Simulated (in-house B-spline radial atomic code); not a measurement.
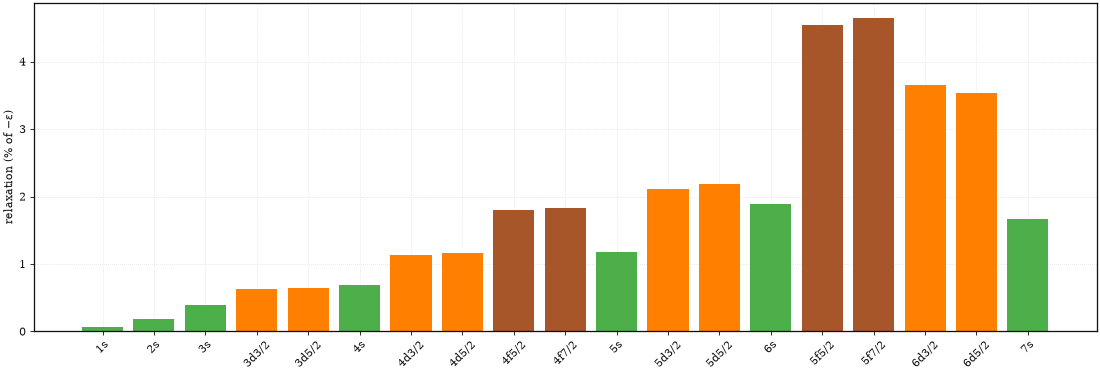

System: Lv²⁺ (Z = 116, 114 electrons), configuration [Rn] 5f14 6d10 7s2 7p2 (open shells shared over both j by 2j + 1). Computed with an in-house B-spline radial code: Dirac-Hartree-Fock, average of configuration, Fermi nucleus, basis-set limit. One electron is taken from each of the shells shown in turn, and the ion is relaxed; bars are coloured by l. The plot shows the relaxation energy, Koopmans' value −ε less the difference of self-consistent energies, as a share of −ε.

**Which hole relaxes most as a share of −ε, and what are the binding energies?**

Among the shells shown the largest bar is that of 5f7/2. 1s: −ε = 212.1 keV, relaxed 212.0 keV, relaxation 137.9 eV (0.065 %); 2s: −ε = 44.15 keV, relaxed 44.07 keV, relaxation 80.5 eV (0.18 %); 3s: −ε = 12.07 keV, relaxed 12.02 keV, relaxation 47.2 eV (0.39 %); 3d3/2: −ε = 7437 eV, relaxed 7390 eV, relaxation 46.9 eV (0.63 %); 3d5/2: −ε = 6910 eV, relaxed 6865 eV, relaxation 44.8 eV (0.65 %); 4s: −ε = 3589 eV, relaxed 3564 eV, relaxation 24.7 eV (0.69 %); 4d3/2: −ε = 1960 eV, relaxed 1937 eV, relaxation 22.1 eV (1.1 %); 4d5/2: −ε = 1812 eV, relaxed 1791 eV, relaxation 21.1 eV (1.2 %).

Run times: 20 timed runs behind this needed 1.8 to 1.9 s of wall time each (median 1.9 s), on one thread (processor not recorded).
